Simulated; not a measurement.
## WSi2N4 monolayer in a perpendicular field

Wanted: the out-of-plane response of the WSi2N4 monolayer. A positive field points along +c.

Method: plane-wave DFT, PBE-D3(BJ), built-in PAW, in the first sound run; inputs show where later runs differ.

**1. Starting point**

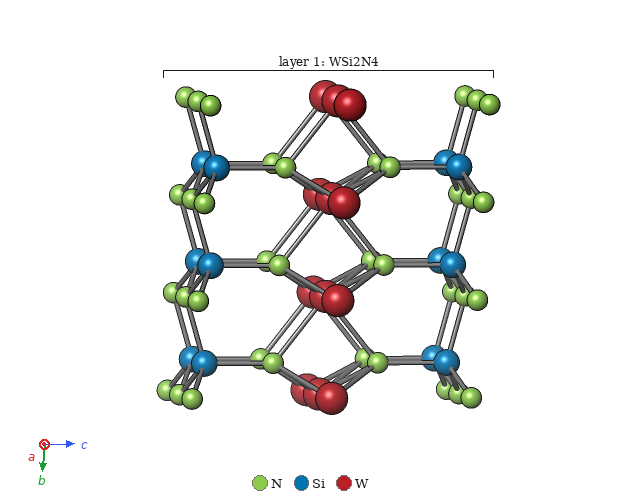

The cell as given, from the side, with the c axis across the page (nitrogen green, silicon blue, tungsten red). 2×3×1 cells are drawn. Bonds to atoms that aren't drawn are left out. Some periodic images of atoms are drawn too.

The cell holds 7 atoms: 4 N, 2 Si and 1 W. Cell: a = 2.920 Å, b = 2.920 Å, c = 45.201 Å, α = 90.0°, β = 90.0°, γ = 120.0°. Vacuum lies along c.

Coordinates:

```xyz
7
Lattice="2.9200 0.0000 0.0000 -1.4600 2.5288 0.0000 0.0000 0.0000 45.2010" Properties=species:S:1:pos:R:3
N     0.0000    0.0000   19.0500
Si    0.0000    1.6859   19.5194
N     0.0000    1.6859   21.2694
W     0.0000    0.0000   22.6005
N     0.0000    1.6859   23.9316
Si    0.0000    1.6859   25.6816
N     0.0000    0.0000   26.1510
```

**2. Relaxation**

The starting cell is a guess, so the in-plane lattice and the atoms are relaxed first, with the slab cut off from its images along the normal.

Contents of input.yaml:

```yaml
crystal:
  lattice:
    - [2.92, 0.0, 0.0]
    - [-1.46, 2.5287941791, 0.0]
    - [0.0, 0.0, 45.2010220828]
  atoms:
    - { symbol: "N", position: [0.0, 0.0, 0.421450647] }
    - { symbol: Si, position: [0.3333333333, 0.6666666667, 0.4318360821] }
    - { symbol: "N", position: [0.3333333333, 0.6666666667, 0.4705520207] }
    - { symbol: W, position: [0.0, 0.0, 0.5] }
    - { symbol: "N", position: [0.3333333333, 0.6666666667, 0.5294479793] }
    - { symbol: Si, position: [0.3333333333, 0.6666666667, 0.5681639179] }
    - { symbol: "N", position: [0.0, 0.0, 0.578549353] }
  periodic: [true, true, false]
kpoints:
  mp_grid: { grid: [12, 12, 1] }
hamiltonian:
  xc: pbe
  dispersion: d3bj
scf:
  occupations: { method: fermi_dirac, width: 0.05 }
  convergence: { dr2_threshold: 1.0e-09 }
relax:
  f_tol: 0.004
  max_steps: 90
  cell: {}
output:
  write_potential: true
  write_density: true
  volumetric_format: npy
```

Run with:

```bash
$ dft run input.yaml --threads 4 --pin off --max-ram 6144MiB --backend cpu --events-out ev --progress --plain --runs-dir out
```

Numbers of over 12 decimals in the logs are rounded to 6 here.

Log:

```text
Warning: relax.cell: scf.convergence.dr2_threshold = 1e-9 eV is looser than the 2.39361283304e-10 eV advised for a relaxation that steers and ends on the stress (1e-10 eV for each atom of the cell: 7, times the square of relax.cell.stress_2d_tol = 0.05 N/m over 17.1 Å (the atoms' height at the walk's start and 5 Å past either face), 2.924e-2 GPa, over a crystal's default 0.05). What an SCF threshold leaves in a stress goes as its square root, and in the free energy as the threshold itself, and one threshold admits the most on a small cell: [figures from the program's tests cut] Set scf.convergence.dr2_threshold to 2.39361283304e-10 eV or tighter. [rest of the remark cut]
Engine: dft, x86_64-unknown-linux-gnu
Pseudopotentials: kind: paw
Pseudopotential: N, paw, valence charge 5, recommended cutoff 420 eV (normal), N.paw
Pseudopotential: Si, paw, valence charge 4, recommended cutoff 420 eV (normal), Si.paw
Pseudopotential: W, paw, valence charge 14, recommended cutoff 420 eV (normal), W.paw
Functional definition: PBE
  parameter kappa = 0.804
  parameter beta = 0.066725
  exchange = pbe_x(kappa = kappa, mu = beta*pi^2/3)
  correlation = pbe_c(beta = beta)
Crystal: 7 atoms, lattice volume = 333.768 Å³
Basis set: ecut = 420 eV, 6463 PW (Γ), exchange–correlation on 40×40×640 points (8 copies of the dense FFT grid, shifted against one another)
Bands: 28, of which v1, the nominal top of the filled ones, is band 21 counted from 1 (20 counted from 0)
Symmetry: 12 space group operations
Space group: P-6m2 (ITA 187), of the structure as read, at distance tolerance 6.9e-5 Å
k-points: 19 of 144 (time reversal used)
Non-local potential: N, projectors of the file, l = 0: 2, l = 1: 2, l = 2: 1
Non-local potential: Si, projectors of the file, l = 0: 2, l = 1: 2, l = 2: 2
Non-local potential: W, projectors of the file, l = 0: 3, l = 1: 2, l = 2: 2, l = 3: 1
PAW form: soft (Blöchl's): semilocal exchange-correlation on the pseudo side does not see the compensation charge
PAW one-centre angular grid: N, 110 points (default); XC on 64 Gauss nodes
PAW one-centre angular grid: Si, 110 points (default); XC on 64 Gauss nodes
PAW one-centre angular grid: W, 590 points (default); XC on 64 Gauss nodes
Initial density: superposition of atomic densities (neutral atoms: chi_scale 0, normalization atom), corrected by the library's trained network
Initial wavefunctions: pseudopotential atomic-orbital guess
Functional: x = pbe(κ = 0.804, μ = 0.219515), c = pbe(β = 0.066725)
SCF iter   1: F=—  HF=-13200.373718 eV  |F-HF|=—  |Δ(HF+E_count)|=         —  Δρ=2.73e-3  dr2=9.49e-3  ethr=1.77e-3  ⟨swp⟩=15.7  Hψ=4987  notcnv=0  defer=1
preconditioner: auto → Resta (q_TF=auto, 1.931 Å⁻¹)  ε∞=2.0  [insulator: Δε(μ)=2.547 eV  Ē_g=11.936 eV  σ=0.050 eV  W_gap=1.00  n_scr=26 (ndim 8)  ℏωp=11.9 eV  f_vac=0.764  D(μ)=0.00/eV (n_scr^D=0)  ε∞_Penn≈2.0  vacuum switching on, ρ_ref=1.0e-2 e/Å³]
SCF iter   2: F=—  HF=-13200.377882 eV  |F-HF|=—  |Δ(HF+E_count)|=   4.16e-3  Δρ=1.38e-3  dr2=2.47e-3  ethr=2.26e-5  ⟨swp⟩=3.9  Hψ=1658  notcnv=0  defer=28
SCF iter   3: F=—  HF=-13200.380845 eV  |F-HF|=—  |Δ(HF+E_count)|=   2.96e-3  Δρ=5.51e-4  dr2=2.65e-3  ethr=5.87e-6  ⟨swp⟩=3.7  Hψ=1316  notcnv=0  defer=28
SCF iter   4: F=—  HF=-13200.380453 eV  |F-HF|=—  |Δ(HF+E_count)|=   3.92e-4  Δρ=1.28e-4  dr2=5.95e-5  ethr=5.87e-6  ⟨swp⟩=2.9  Hψ=817  notcnv=0  defer=28
SCF iter   5: F=—  HF=-13200.380369 eV  |F-HF|=—  |Δ(HF+E_count)|=   8.34e-5  Δρ=5.28e-5  dr2=8.75e-6  ethr=1.42e-7  ⟨swp⟩=3.7  Hψ=1293  notcnv=0  defer=28
SCF iter   6: F=—  HF=-13200.380367 eV  |F-HF|=—  |Δ(HF+E_count)|=   1.94e-6  Δρ=1.98e-5  dr2=1.57e-6  ethr=2.08e-8  ⟨swp⟩=3.3  Hψ=1165  notcnv=0  defer=28
SCF iter   7: F=—  HF=-13200.380427 eV  |F-HF|=—  |Δ(HF+E_count)|=   6.00e-5  Δρ=5.50e-6  dr2=6.75e-8  ethr=3.74e-9  ⟨swp⟩=3.3  Hψ=1099  notcnv=0  defer=28
SCF iter   8: F=—  HF=-13200.380428 eV  |F-HF|=—  |Δ(HF+E_count)|=   1.18e-7  Δρ=2.07e-6  dr2=8.38e-9  ethr=1.61e-10  ⟨swp⟩=3.4  Hψ=1220  notcnv=0  defer=28
SCF iter   9: F=-13200.380428 eV  HF=-13200.380428 eV  |F-HF|=5.51e-10  |Δ(HF+E_count)|=   2.75e-8  Δρ=5.09e-7  dr2=7.22e-10  ethr=2.38e-12  ⟨swp⟩=12.1  Hψ=5512  notcnv=0
SCF 1 converged in 9 iterations: F = -13200.380428 eV  dr2 = 7.22e-10
  greatest PAW one-centre occupation: 1.000 electrons in one spin orbital (limit 2), on the W atom at site 3 (counted from 0), in its partial waves of l = 0
relax step   1: F+E_penalty+E_count = -13200.38042758 eV  Δ(F+E_penalty+E_count) = +0.000e0 eV  max|allowed force component| = 1.852e0 eV/Å  Δτ_max = 0.0000 Å  P = -8.818 N/m  Ω = 333.768 Å³  fix = [c, alpha, beta]  reactions: c -0.000 N/m  (9 SCF iters, accepted)
Crystal: 7 atoms, lattice volume = 329.056 Å³
Basis set: ecut = 420 eV, 6391 PW (Γ), exchange–correlation on 40×40×640 points (8 copies of the dense FFT grid, shifted against one another)
Initial density: handed on by an earlier stage of this run
Initial wavefunctions: those handed on with the density
iter 1 solved again at ethr=6.56e-4 eV; its pass at ethr=3.10e-3 eV (dr2=2.75e-1 eV) is discarded
SCF iter   1: F=—  HF=-13200.624512 eV  |F-HF|=—  |Δ(HF+E_count)|=         —  Δρ=9.71e-3  dr2=2.80e-1  ethr=6.56e-4  ⟨swp⟩=2.6  Hψ=5159  notcnv=0
preconditioner: auto → Resta (q_TF=auto, 1.936 Å⁻¹)  ε∞=1.9  [insulator: Δε(μ)=1.970 eV  Ē_g=12.406 eV  σ=0.050 eV  W_gap=1.00  n_scr=26 (ndim 8)  ℏωp=11.9 eV  f_vac=0.771  D(μ)=0.00/eV (n_scr^D=0)  ε∞_Penn≈1.9  vacuum switching on, ρ_ref=1.1e-2 e/Å³]
SCF iter   2: F=—  HF=-13200.559208 eV  |F-HF|=—  |Δ(HF+E_count)|=   6.53e-2  Δρ=3.79e-3  dr2=3.99e-2  ethr=6.56e-4  ⟨swp⟩=3.9  Hψ=1079  notcnv=0  defer=1
SCF iter   3: F=—  HF=-13200.553296 eV  |F-HF|=—  |Δ(HF+E_count)|=   5.91e-3  Δρ=2.17e-3  dr2=1.04e-2  ethr=9.51e-5  ⟨swp⟩=4.7  Hψ=1399  notcnv=0  defer=26
SCF iter   4: F=—  HF=-13200.552877 eV  |F-HF|=—  |Δ(HF+E_count)|=   4.19e-4  Δρ=7.88e-4  dr2=2.36e-3  ethr=2.48e-5  ⟨swp⟩=3.2  Hψ=1149  notcnv=0  defer=26
SCF iter   5: F=—  HF=-13200.552466 eV  |F-HF|=—  |Δ(HF+E_count)|=   4.11e-4  Δρ=2.35e-4  dr2=1.21e-4  ethr=5.63e-6  ⟨swp⟩=3.2  Hψ=1112  notcnv=0  defer=26
SCF iter   6: F=—  HF=-13200.552478 eV  |F-HF|=—  |Δ(HF+E_count)|=   1.25e-5  Δρ=1.02e-4  dr2=3.80e-5  ethr=2.89e-7  ⟨swp⟩=3.5  Hψ=1230  notcnv=0  defer=26
SCF iter   7: F=—  HF=-13200.552536 eV  |F-HF|=—  |Δ(HF+E_count)|=   5.72e-5  Δρ=2.28e-5  dr2=8.27e-7  ethr=9.04e-8  ⟨swp⟩=3.2  Hψ=1029  notcnv=0  defer=26
SCF iter   8: F=—  HF=-13200.552596 eV  |F-HF|=—  |Δ(HF+E_count)|=   6.06e-5  Δρ=2.82e-6  dr2=2.30e-8  ethr=1.97e-9  ⟨swp⟩=3.8  Hψ=1310  notcnv=0  defer=26
[...]
SCF 3 converged in 9 iterations: F = -13200.594948 eV  dr2 = 2.31e-10
relax step   3: F+E_penalty+E_count = -13200.59494763 eV  Δ(F+E_penalty+E_count) = -4.235e-2 eV  max|allowed force component| = 8.864e-2 eV/Å  Δτ_max = 0.0550 Å  P = +0.170 N/m  Ω = 326.809 Å³  energy of the carried Pulay correction = +4.694e-3 eV  fix = [c, alpha, beta]  reactions: c +0.000 N/m  (9 SCF iters, accepted)
[...]
relax step   4: F+E_penalty+E_count = -13200.59537673 eV  Δ(F+E_penalty+E_count) = -4.291e-4 eV  max|allowed force component| = 2.895e-2 eV/Å  Δτ_max = 0.0033 Å  P = +0.242 N/m  Ω = 326.835 Å³  energy of the carried Pulay correction = +4.676e-3 eV  fix = [c, alpha, beta]  reactions: c +0.000 N/m  (7 SCF iters, accepted)
[...]
relax step   5: F+E_penalty+E_count = -13200.59529021 eV  Δ(F+E_penalty+E_count) = +8.652e-5 eV  max|allowed force component| = 1.886e-2 eV/Å  Δτ_max = 0.0020 Å  P = -0.101 N/m  Ω = 327.037 Å³  energy of the carried Pulay correction = +4.539e-3 eV  fix = [c, alpha, beta]  reactions: c -0.000 N/m  (7 SCF iters, accepted)
[...]
relax step   6: F+E_penalty+E_count = -13200.59534082 eV  Δ(F+E_penalty+E_count) = -5.061e-5 eV  max|allowed force component| = 3.436e-4 eV/Å  Δτ_max = 0.0008 Å  P = -0.002 N/m  Ω = 326.990 Å³  energy of the carried Pulay correction = +4.570e-3 eV  fix = [c, alpha, beta]  reactions: c -0.000 N/m  (6 SCF iters, accepted)
[...]
relax step   7: F+E_penalty+E_count = -13200.59120943 eV  Δ(F+E_penalty+E_count) = +4.131e-3 eV  max|allowed force component| = 4.152e-4 eV/Å  Δτ_max = 0.0000 Å  P = -0.114 N/m  Ω = 326.990 Å³  fix = [c, alpha, beta]  reactions: c -0.000 N/m  stress off target by 1.14e-1 N/m on what of the cell is left free  SCF on the basis re-selected at this cell (its energy is not comparable with the rows above)  (5 SCF iters)
[...]
relax step   8: F+E_penalty+E_count = -13200.59128130 eV  Δ(F+E_penalty+E_count) = -7.187e-5 eV  max|allowed force component| = 1.258e-3 eV/Å  Δτ_max = 0.0003 Å  P = -0.007 N/m  Ω = 326.896 Å³  energy of the carried Pulay correction = +6.413e-5 eV  fix = [c, alpha, beta]  reactions: c -0.000 N/m  (6 SCF iters, accepted)
iter 1 solved again at ethr=2.48e-7 eV; its pass at ethr=3.10e-3 eV (dr2=1.04e-4 eV) is discarded
SCF iter   1: F=—  HF=-13200.591226 eV  |F-HF|=—  |Δ(HF+E_count)|=         —  Δρ=2.80e-6  dr2=1.28e-8  ethr=2.48e-7  ⟨swp⟩=7.3  Hψ=8031  notcnv=0
eigensolver tolerance schedule: the retry pair's looser diagonalisation over-reported the residual by 8132.06 of it (diagonalisation noise at 1.87 of the residual, at the tolerance the schedule requests for it); recorded, not acted on — ethr = c·dr2/N_el stays at c = 1.0e-1
preconditioner: auto → Resta (q_TF=auto, 1.938 Å⁻¹)  ε∞=1.9  [insulator: Δε(μ)=2.433 eV  Ē_g=12.324 eV  σ=0.050 eV  W_gap=1.00  n_scr=26 (ndim 8)  ℏωp=12.0 eV  f_vac=0.767  D(μ)=0.00/eV (n_scr^D=0)  ε∞_Penn≈1.9  vacuum switching on, ρ_ref=1.1e-2 e/Å³]
SCF iter   2: F=—  HF=-13200.591251 eV  |F-HF|=—  |Δ(HF+E_count)|=   2.41e-5  Δρ=1.58e-6  dr2=9.43e-9  ethr=3.05e-11  ⟨swp⟩=7.4  Hψ=2556  notcnv=0
SCF iter   3: F=—  HF=-13200.591251 eV  |F-HF|=—  |Δ(HF+E_count)|=   1.28e-9  Δρ=9.27e-7  dr2=1.83e-9  ethr=2.25e-11  ⟨swp⟩=2.9  Hψ=790  notcnv=0
SCF iter   4: F=-13200.591251 eV  HF=-13200.591251 eV  |F-HF|=4.80e-10  |Δ(HF+E_count)|=  1.13e-10  Δρ=5.88e-7  dr2=6.24e-10  ethr=2.38e-12  ⟨swp⟩=22.0  Hψ=5725  notcnv=0
SCF 9 converged in 4 iterations: F = -13200.591251 eV  dr2 = 6.24e-10
relax step   9: F+E_penalty+E_count = -13200.59125059 eV  Δ(F+E_penalty+E_count) = +3.071e-5 eV  max|allowed force component| = 1.229e-3 eV/Å  Δτ_max = 0.0000 Å  P = -0.008 N/m  Ω = 326.896 Å³  fix = [c, alpha, beta]  reactions: c -0.000 N/m  stress off target by 7.98e-3 N/m on what of the cell is left free  SCF on the basis re-selected at this cell (its energy is not comparable with the rows above)  (4 SCF iters)
basis re-selected at this cell: Δ(F+E_penalty+E_count) = +3.071e-5 eV, ΔP = -0.001 N/m vs the last step (what re-selecting the basis moved, of the pressure what is left beyond the Pulay correction that the steps carried, after the strain that the cell walked since its last selection, with what the two solves' SCF thresholds leave and, on support functions, any second-order correction that the steps lacked; it is no m [...]
WARN: The output density's exchange-correlation potential varies sharply where the density is thin. Do not read a vacuum level from v_tot or v_xc, or from such a field of the output density. On a cell that repeats whose density bears no net charge and no dipole along the vacuum's axis use v_es (v_loc + v_h of the components); under efield.dipole_correction with no amplitude use v_es + v_field, which holds any externa [...]
SCF converged after 4 iterations
Free energy (F): -13200.591251 eV
Harris-Foulkes:  -13200.591251 eV  (|F-HF|=4.80e-10)
Internal energy: -13200.591251 eV  (E = F + TS)
E sigma→0 (E₀):  -13200.591251 eV
Fermi energy:    -4.145628 eV
--- Per-component energies (eV) ---
  E_band       = -861.891299
  E_kinetic    = 1076.522436
  E_local      = -192709.404029  (includes V_loc(G=0)·N_el)
  E_nonlocal   = 229.691542
  E_hartree    = 95697.422924
  E_xc         = -623.599912
  E_vxc        = -645.823567  (∫ρ·V_xc dr)
  E_paw        = -10098.288208  (= ΣΔE_a)
  E_vpaw       = -207.718950  (= ΣTr[D̂ρ^β])
  E_aug_tail   = 0.000359  (compensation charges beyond the density's cutoff)
  E_ewald      = 93228.896944
  E_disp       = -1.833307  (pairwise vdW)
  E_smearing   = -0.000000  (= −TS)
  E_closure    = 0.000000  (closes the sum)
  Σ components = -13200.591251   (vs F -13200.591251, Δ=0.00e0)
--- Forces (eV/Å), atoms counted from 1 ---
  atom   1  N     -0.00000000    -0.00000000     0.00035678
  atom   2  Si    -0.00000000     0.00000000     0.00072455
  atom   3  N      0.00000000    -0.00000000    -0.00122931
  atom   4  W      0.00000000    -0.00000000     0.00000000
  atom   5  N      0.00000000    -0.00000000     0.00122931
  atom   6  Si    -0.00000000     0.00000000    -0.00072455
  atom   7  N      0.00000000    -0.00000000    -0.00035678
  max |Σ_I F_I| component: 6.48e-16 eV/Å
--- 2D stress c σ (N/m, compression-positive) ---
       -0.007976      -0.000000       0.000000
        0.000000      -0.007976      -0.000000
        0.000000      -0.000000      -0.000000
  P = ½ c Tr σ = -0.0080 N/m
--- Band table (eV; the first three rows and the last of 19) ---
  k-point 0: bands = [... 17 lower, -7.8788, -7.8192, -7.8192, -5.3445, -2.2245, -2.2245, -1.5671 (-1.5671°), -1.5671 (-1.5671°), ... 3 higher]
  k-point 1: bands = [... 17 lower, -8.1170, -7.9690, -7.6428, -5.4295, -2.4442, -2.2255, -1.7807 (-1.7807°), -1.3561 (-1.3561°), ... 3 higher]
  k-point 2: bands = [... 17 lower, -8.3998, -8.3368, -7.7021, -5.8298, -2.5291, -2.1963, -1.8135, -0.8415 (-0.8415°), ... 3 higher]
  k-point 18: bands = [... 17 lower, -9.6160, -7.6960, -6.9509, -5.6497, -2.8756, -1.8781, -0.5577, -0.1811, ... 3 higher]
  ° read free of the cell's end (the report's vacuum.weakly_bound_levels)
--- Relaxed structure (7 steps of the walk, 7 accepted, 2 SCFs on fresh bases) ---
  F+E_penalty+E_count = -13200.59125059 eV   max|allowed force component| = 1.229e-3 eV/Å   (the final SCF, on the basis selected at the relaxed cell)
  cell:  # Å, volume = 326.8961 Å³
    - [2.889784, 0, 0]
    - [-1.444892, 2.502627, 0]
    - [0, 0, 45.2010220828]
  atoms:
    - { symbol: N, position: [1.0617738097608526e-17, -5.1268884603883563e-17, 0.421718] }
    - { symbol: Si, position: [0.333333, 0.666667, 0.433288] }
    - { symbol: N, position: [0.333333, 0.666667, 0.472041] }
    - { symbol: W, position: [1.0573552618555009e-17, -5.135725556199062e-17, 0.500000] }
    - { symbol: N, position: [0.333333, 0.666667, 0.527959] }
    - { symbol: Si, position: [0.333333, 0.666667, 0.566712] }
    - { symbol: N, position: [1.0529367139501452e-17, -5.144562652009771e-17, 0.578282] }
```

It took 20 s on 4 threads of AMD EPYC 9R45, shared host; peak memory 0.74 GiB.

Relaxation path:

```tsv
step	energy less that of the first step (eV)	largest force component (eV/Å)	volume (Å³)
1	0.0000	1.8517	333.77
2	-0.1722	0.8525	329.06
3	-0.2145	0.0886	326.81
4	-0.2149	0.0289	326.83
5	-0.2149	0.0189	327.04
6	-0.2149	0.0003	326.99
7*	-0.2108	0.0004	326.99
8	-0.2109	0.0013	326.90
9*	-0.2108	0.0012	326.90
```

Relaxation steps marked * repeat the geometry before them on a plane-wave basis chosen anew for their cell, so energy and pressure can jump there.

The run keeps the 12 symmetry operations that it works with, so distortions that break them were not tested.

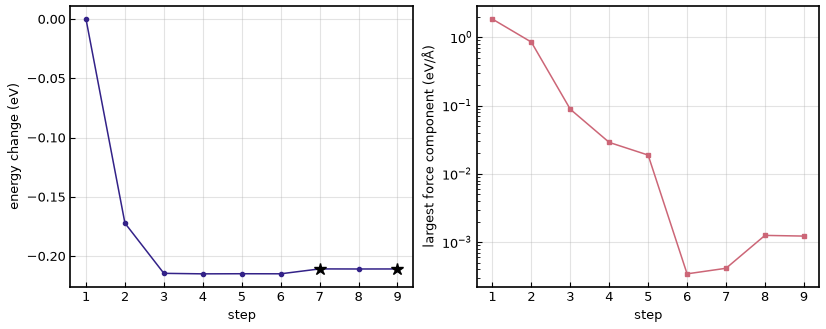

Energy and largest force along the relaxation. Stars mark steps on a basis chosen anew.

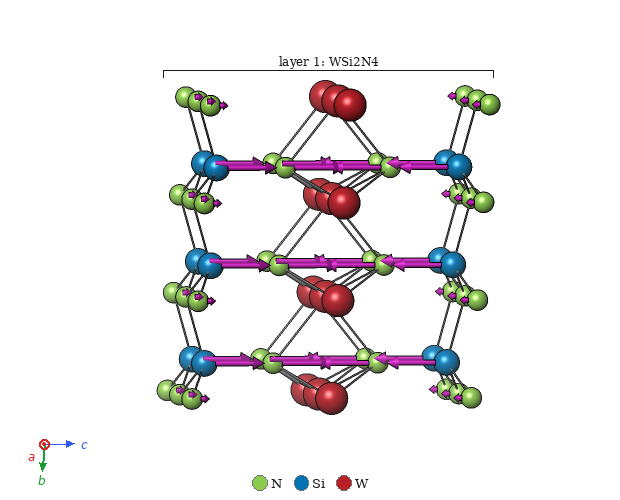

Displacements in the relaxation, exaggerated, measured against the changing cell; the longest in the cell stands for 0.07 Å. Bonds to atoms that aren't drawn are left out. 2×3×1 cells are drawn. Some periodic images of atoms are drawn too.

```tsv
cell as run	before	after	change
a (Å)	2.920	2.890	-1.0 %
b (Å)	2.920	2.890	-1.0 %
```

The atoms that moved most (Å, along periodic axes as changes of fractional coordinates times the final cell, across vacuum about the mean position):

```tsv
atom	dx	dy	dz	length
N5	0.000	0.000	-0.067	0.067
N3	0.000	0.000	0.067	0.067
Si6	0.000	0.000	-0.066	0.066
Si2	0.000	0.000	0.066	0.066
N1	0.000	0.000	0.012	0.012
N7	0.000	0.000	-0.012	0.012
```

The relaxed structure:

```xyz
7
Lattice="2.8898 0.0000 0.0000 -1.4449 2.5026 0.0000 0.0000 0.0000 45.2010" Properties=species:S:1:pos:R:3
N     0.0000    0.0000   19.0621
Si    0.0000    1.6684   19.5851
N     0.0000    1.6684   21.3368
W     0.0000    0.0000   22.6005
N     0.0000    1.6684   23.8643
Si    0.0000    1.6684   25.6159
N     0.0000    0.0000   26.1389
```

This step gave:

```yaml
gap_on_the_k_mesh: 2.433 eV
```

The lattice constant a goes from 2.920 to 2.890 Å.

(Part 1 of 4 ends here.)

[Logs are printed without paths, hosts, clocks, repeated set-up lines and the standing remarks that a program may print on its own settings, such as how far it seeks lower states.]

[Hosts, paths, dates, database ids (printed as entryN), source tags and the programs' standing remarks are cut or masked in the printed files.]

[Maps of the electrostatic potential energy from the program leave out the sawtooth potential of an applied field or a dipole correction, so their vacuum need not be flat; planar profiles and work functions include it.]
